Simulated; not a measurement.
System: SnAu$_{4}$, space group Cm (No. 8), 20 atoms in the cell.

Space group Cm (No. 8). a = 14.081 Å, b = 7.898 Å, c = 9.969 Å, α = 90.00°, β = 134.56°, γ = 90.00°
| atom | site | symmetry | x | y | z |
| --- | --- | --- | --- | --- | --- |
| Sn | 2a | m | 0.7428 | 0.5000 | 0.1019 |
| Sn | 2a | m | 0.7278 | 0.0000 | 0.1016 |
| Sn | 2a | m | 0.0912 | 0.0000 | 0.4395 |
| Sn | 2a | m | 0.2485 | 0.5000 | 0.7589 |
| Au | 4b | 1 | 0.8944 | 0.7730 | 0.1002 |
| Au | 4b | 1 | 0.6978 | 0.2369 | 0.3932 |
| Au | 2a | m | 0.0346 | 0.5000 | 0.3841 |
| Au | 4b | 1 | 0.9084 | 0.2310 | 0.4038 |
| Au | 2a | m | 0.9095 | 0.0000 | 0.6211 |
| Au | 4b | 1 | 0.4025 | 0.2385 | 0.8055 |
| Au | 2a | m | 0.2501 | 0.0000 | 0.8149 |
| Au | 2a | m | 0.5519 | 0.5000 | 0.0998 |
| Au | 2a | m | 0.8896 | 0.5000 | 0.5816 |
| Au | 4b | 1 | 0.1050 | 0.7313 | 0.7985 |
| Au | 2a | m | 0.0374 | 0.5000 | 0.0988 |

DFT r2SCAN, scalar-relativistic, plane waves, PAW, no spin polarisation, 4×5×5 k mesh, 500 eV cutoff, Gaussian smearing of 0.1 eV.

Predict the main features of the density of states.

It is a metal. The density of states at the Fermi level is about 5.3 per eV and cell (mean within 0.25 eV), or 0.26 per atom. By projected weight, the states within 0.3 eV of the Fermi level are Sn 5p (35 %), Au 6s (30 %) and Au 5d (25 %). Over the range shown, the centre of the Au 5d weight lies 4.4 eV below the Fermi level, and the shell is essentially full.

The k mesh is coarse for this system. Spin-orbit coupling is left out, which matters for Au.

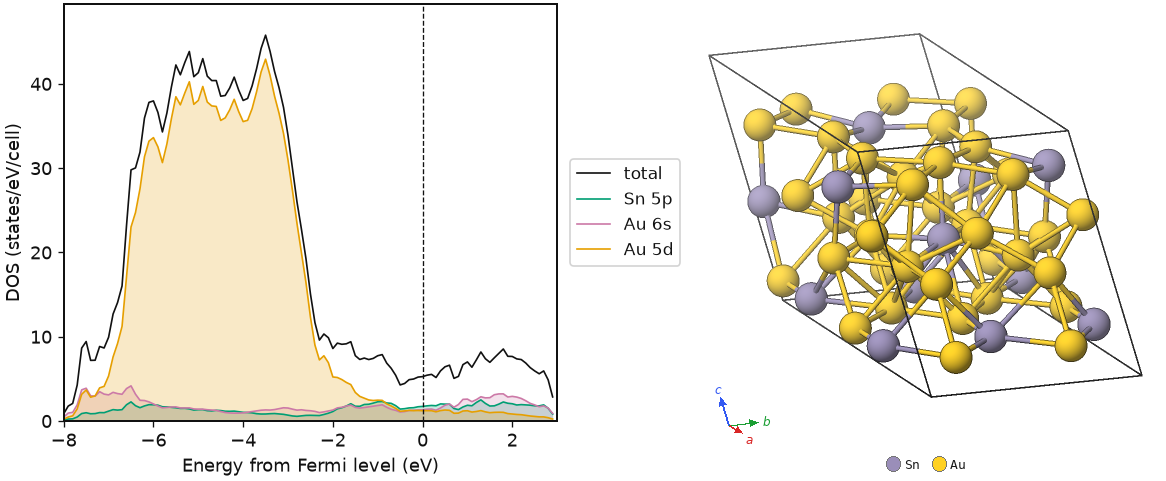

Density of states, beside the structure. Energies are counted from the Fermi level. The partial curves are projected on Löwdin-orthogonalised atomic shells.

Run time: the r2SCAN single point behind this (20 atoms in its input) needed 6.6 min on 4 threads of Arm Neoverse V1, with a peak memory of 5.2 GiB. Command: `dft run input.yaml --threads 4 --pin off --max-ram 9216MiB --backend cpu --events-out ev --progress --plain --runs-dir out`. The host was shared with other jobs. The program was a development build.
